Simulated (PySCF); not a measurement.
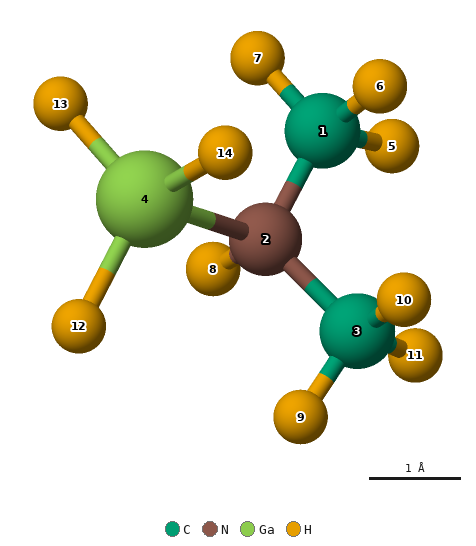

The starting structure (ball-and-stick view, seen at a tilt; atoms are numbered from 1 in the order of the input). Sticks mark near contacts. Bond lengths as drawn: C–H 1.07 to 1.19 Å, C–N 1.39 to 1.49 Å, Ga–H 1.53 to 1.62 Å, Ga–N 2.04 Å and H–N 1.04 Å.

# Run report: C₂H₁₀GaN, geometry relaxation

C₂H₁₀GaN, SMILES C[NH+](C)[GaH3-], computed with PBE0-D3(BJ)/def2-SVP geometry optimisation, gas phase (PySCF 2.14.0).

### Input
```
{"job": {"xc": "PBE0", "basis": "def2-SVP", "d3": "d3bj", "grid": 1, "maxiter": 30, "shake": 0.03, "kind": "geom"}, "charge": 0, "multiplicity": 1}
C     -0.493670     1.171280    -0.688330
N     -0.256410     0.152330     0.232410
C     -1.126470    -1.021470    -0.064550
Ga     1.732640    -0.281850     0.120090
H     -1.634250     1.516310    -0.648270
H     -0.359030     0.952890    -1.756480
H      0.083170     2.142270    -0.466730
H     -0.400700     0.513370     1.194600
H     -0.847320    -1.804000     0.752260
H     -0.883960    -1.409240    -1.034170
H     -2.172080    -0.773350     0.083410
H      1.980030    -1.452250     1.210630
H      2.434960     1.042710     0.439660
H      1.923650    -0.792810    -1.336290
```

The first line tells a small driver script what to run in PySCF; the rest is the geometry in Å.

Hardware: 1 CPU thread, shared host.

Command:
```bash
OMP_NUM_THREADS=1 python <driver script> task.json out
```

### Log
```
step   0  E = -2061.04075634  max force = 0.093455
step   1  E = -2061.06213080  max force = 0.014580
step   2  E = -2061.06378823  max force = 0.003829
step   3  E = -2061.06392193  max force = 0.001217
step   4  E = -2061.06393827  max force = 0.000681
step   5  E = -2061.06394511  max force = 0.000324
optimisation converged
```

### Trajectory as extended XYZ (Å, eV, eV/Å), 6 frames, from step=0 to step=5
```
14
Properties=species:S:1:pos:R:3:forces:R:3 step=0 energy=-56083.77562
C    -0.4937    1.1713   -0.6883   -2.8002   4.8057  -0.9812
N    -0.2564    0.1523    0.2324   -0.1865  -1.5592   0.7196
C    -1.1265   -1.0215   -0.0645    1.4994  -0.7127   3.5293
Ga    1.7326   -0.2818    0.1201    1.1175  -1.2968   0.5067
H    -1.6342    1.5163   -0.6483    1.8720  -0.5605  -0.0224
H    -0.3590    0.9529   -1.7565    0.4886  -0.5976   0.1901
H     0.0832    2.1423   -0.4667   -0.4723  -1.4678  -0.2008
H    -0.4007    0.5134    1.1946   -0.0712  -0.4576  -0.6600
H    -0.8473   -1.8040    0.7523   -0.5155   0.9407  -1.5246
H    -0.8840   -1.4092   -1.0342    0.0790  -0.2585  -0.8335
H    -2.1721   -0.7733    0.0834   -0.5745   0.1844  -0.3119
H     1.9800   -1.4523    1.2106   -0.3141   0.2644  -0.1166
H     2.4350    1.0427    0.4397    0.1082   0.8050   0.2156
H     1.9237   -0.7928   -1.3363   -0.2305  -0.0895  -0.5104
14
Properties=species:S:1:pos:R:3:forces:R:3 step=1 energy=-56084.35725
C    -0.5408    1.2321   -0.6931   -0.6608   0.7497  -0.5119
N    -0.2561    0.1504    0.2248   -0.1954  -0.3240   0.0669
C    -1.0946   -1.0380   -0.0095    0.2415   0.3578   0.3072
Ga    1.7838   -0.3080    0.1152    0.5261  -0.2835   0.0604
H    -1.5995    1.5740   -0.6841    0.1272  -0.2977   0.1811
H    -0.3236    0.9280   -1.7259    0.1488  -0.1299   0.0183
H     0.0665    2.1181   -0.4726    0.2308  -0.0975   0.1061
H    -0.4027    0.4787    1.1782    0.0065  -0.0094   0.0873
H    -0.8399   -1.8176    0.7184    0.1091  -0.0277   0.0170
H    -0.8680   -1.4139   -1.0139   -0.1725  -0.0609  -0.0883
H    -2.1603   -0.7887    0.1092   -0.0896  -0.0502  -0.2306
H     1.9140   -1.4519    1.2158   -0.1025   0.0722  -0.0031
H     2.4248    1.0989    0.4663   -0.0775   0.0347  -0.0075
H     1.8770   -0.8060   -1.3906   -0.0916   0.0663  -0.0029
14
Properties=species:S:1:pos:R:3:forces:R:3 step=2 energy=-56084.40235
C    -0.5563    1.2484   -0.7024    0.1277  -0.0048  -0.1119
N    -0.2492    0.1577    0.2161   -0.1379  -0.0877   0.0063
C    -1.0813   -1.0260   -0.0070    0.0411   0.1309  -0.0145
Ga    1.8131   -0.3239    0.1162    0.1280  -0.0460  -0.0101
H    -1.6116    1.5481   -0.6587   -0.1969   0.0198   0.0235
H    -0.3207    0.9232   -1.7264   -0.0081   0.0256   0.0087
H     0.0761    2.1121   -0.4671    0.0463   0.0584   0.0048
H    -0.3922    0.4808    1.1729    0.0280   0.0122   0.0363
H    -0.8108   -1.7994    0.7189    0.0254  -0.0962   0.0667
H    -0.8772   -1.4154   -1.0151   -0.0422   0.0000   0.0167
H    -2.1558   -0.7935    0.0886   -0.0013  -0.0156  -0.0539
H     1.8733   -1.4514    1.2290   -0.0051   0.0045   0.0219
H     2.4180    1.1015    0.4705   -0.0116  -0.0391  -0.0218
H     1.8552   -0.8061   -1.3973    0.0067   0.0383   0.0273
14
Properties=species:S:1:pos:R:3:forces:R:3 step=3 energy=-56084.40599
C    -0.5625    1.2544   -0.7056   -0.0269  -0.0257   0.0376
N    -0.2482    0.1597    0.2125   -0.0626   0.0055  -0.0214
C    -1.0791   -1.0234   -0.0067    0.0177   0.0010   0.0031
Ga    1.8245   -0.3324    0.1187    0.0324  -0.0207  -0.0008
H    -1.6273    1.5440   -0.6501    0.0417   0.0007  -0.0153
H    -0.3317    0.9333   -1.7316   -0.0123   0.0072   0.0000
H     0.0694    2.1216   -0.4714   -0.0160  -0.0013   0.0023
H    -0.3872    0.4830    1.1707    0.0283   0.0069  -0.0009
H    -0.8093   -1.8013    0.7208   -0.0082   0.0182  -0.0124
H    -0.8804   -1.4158   -1.0144   -0.0001  -0.0026   0.0065
H    -2.1549   -0.7933    0.0805   -0.0010  -0.0012  -0.0036
H     1.8705   -1.4546    1.2380   -0.0038   0.0071   0.0082
H     2.4293    1.0911    0.4702    0.0023  -0.0102  -0.0078
H     1.8674   -0.8101   -1.3936    0.0086   0.0151   0.0047
14
Properties=species:S:1:pos:R:3:forces:R:3 step=4 energy=-56084.40644
C    -0.5660    1.2551   -0.7052    0.0083  -0.0246   0.0350
N    -0.2484    0.1600    0.2111   -0.0310   0.0227  -0.0305
C    -1.0792   -1.0224   -0.0074    0.0010  -0.0075   0.0005
Ga    1.8284   -0.3355    0.1191    0.0078  -0.0136   0.0019
H    -1.6298    1.5436   -0.6478    0.0028   0.0058  -0.0060
H    -0.3384    0.9369   -1.7326   -0.0017   0.0000  -0.0025
H     0.0644    2.1232   -0.4708   -0.0079   0.0001   0.0001
H    -0.3837    0.4837    1.1696    0.0199  -0.0031  -0.0009
H    -0.8103   -1.7994    0.7206   -0.0063   0.0048  -0.0008
H    -0.8811   -1.4166   -1.0144    0.0075  -0.0012   0.0003
H    -2.1553   -0.7926    0.0779   -0.0008   0.0020   0.0033
H     1.8688   -1.4545    1.2417   -0.0052   0.0055   0.0036
H     2.4354    1.0864    0.4690    0.0025   0.0032  -0.0013
H     1.8757   -0.8118   -1.3926    0.0030   0.0057  -0.0026
14
Properties=species:S:1:pos:R:3:forces:R:3 step=5 energy=-56084.40662
C    -0.5678    1.2556   -0.7042    0.0050  -0.0091   0.0115
N    -0.2484    0.1598    0.2093   -0.0067   0.0150  -0.0166
C    -1.0793   -1.0223   -0.0079   -0.0054  -0.0041  -0.0016
Ga    1.8306   -0.3376    0.1183   -0.0062  -0.0022   0.0011
H    -1.6314    1.5446   -0.6458   -0.0033   0.0002   0.0003
H    -0.3423    0.9395   -1.7327    0.0025   0.0002  -0.0021
H     0.0615    2.1242   -0.4695    0.0004   0.0009  -0.0003
H    -0.3791    0.4832    1.1685    0.0103  -0.0070   0.0037
H    -0.8116   -1.7985    0.7211   -0.0015   0.0007   0.0034
H    -0.8804   -1.4179   -1.0142    0.0044  -0.0015  -0.0007
H    -2.1555   -0.7920    0.0766    0.0004   0.0016   0.0014
H     1.8641   -1.4535    1.2442   -0.0016   0.0012   0.0009
H     2.4387    1.0839    0.4678    0.0012   0.0043   0.0010
H     1.8814   -0.8128   -1.3933    0.0005  -0.0003  -0.0020
```

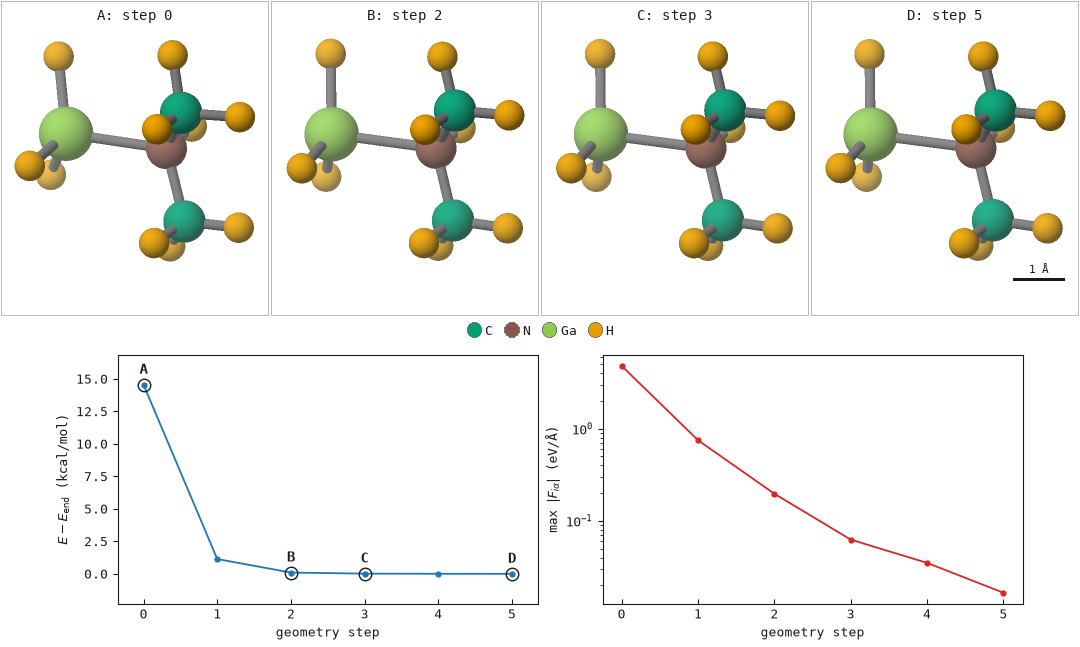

Frames of the relaxation (ball-and-stick view, seen at a tilt) above the curves, on which the letters mark them (steps are counted from 0).

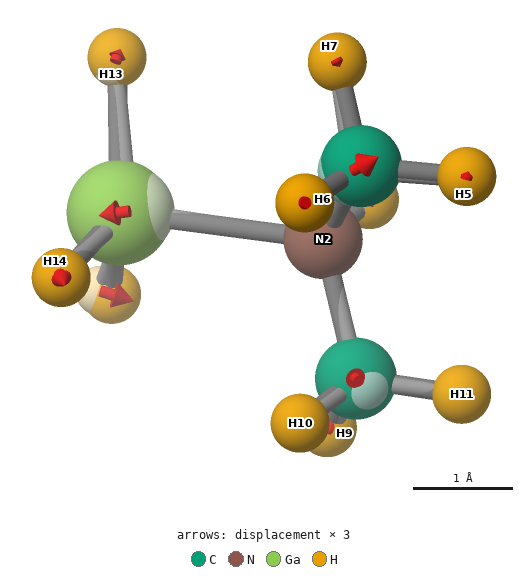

Start (faint) and end (solid) with the displacements as red arrows, magnified 3 times (ball-and-stick view, seen at a tilt). The two geometries are laid on each other by the best rigid fit. H12 moves most after the best rigid fit: 0.12 Å. Largest moves by element: H 0.12 Å, C 0.11 Å, Ga 0.11 Å, N 0.03 Å. Among the contacts that change: N2–Ga4 2.039 → 2.140 Å, C1–H5 1.192 → 1.104 Å, C1–N2 1.394 → 1.462 Å, C3–H9 1.165 → 1.098 Å. Among the angles that change: N2–C1–H6 118.4° → 108.9°, H5–C1–H6 102.0° → 108.8°, N2–Ga4–H12 105.4° → 98.9°. The energy falls by 14.6 kcal/mol in 5 geometry steps. The largest force component goes from 4.8 to 0.017 eV/Å. (Atoms are counted from 1 in the order of the input.)

### Key numbers

- outcome: converged
- total energy: −2061.063945 hartree
- dipole moment: 5.07 D
- point group: Cs
- wall time: 39 s
- peak memory: 0.53 GiB

Hardware: one thread of Arm Neoverse V1. The machine was shared with other jobs.
